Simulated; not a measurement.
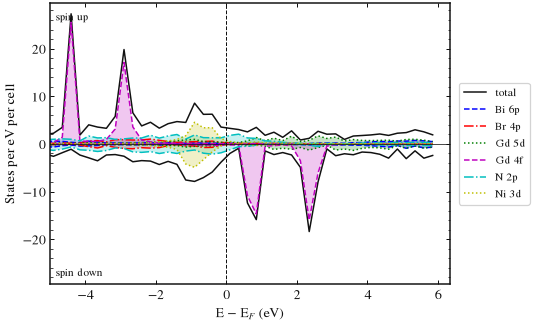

Density of states. Energies are counted from the Fermi level. The partial curves are projected on Löwdin-orthogonalised atomic shells. Spin-down states are drawn negative.

Calculation on Gd₂NiBi₂BrN₄ (interface cell), 10 atoms in the cell.

Level of theory: DFT with PBE, PAW plane waves, spin-polarised, 5×5×2 k mesh.

**Metal or insulator, and how many states lie at the Fermi level?**

It is a metal. The density of states at the Fermi level isn't well fixed here: it changes fast, and within 0.3 eV it runs from 4.2 to 10 per eV and cell.

**Is the cell magnetic? Give the net moment.**

The two spin channels differ: the cell has a net moment of 12.4 μB, with spin up in the majority.

The atoms aren't at rest in this cell (largest force 5.7 eV/Å), so the relaxed material can differ. Spin-orbit coupling is left out, which matters for Bi and Gd.

The run behind this (10 atoms in its input) took 37 s (wall time) on 2 threads (processor not recorded). The program was a development build.
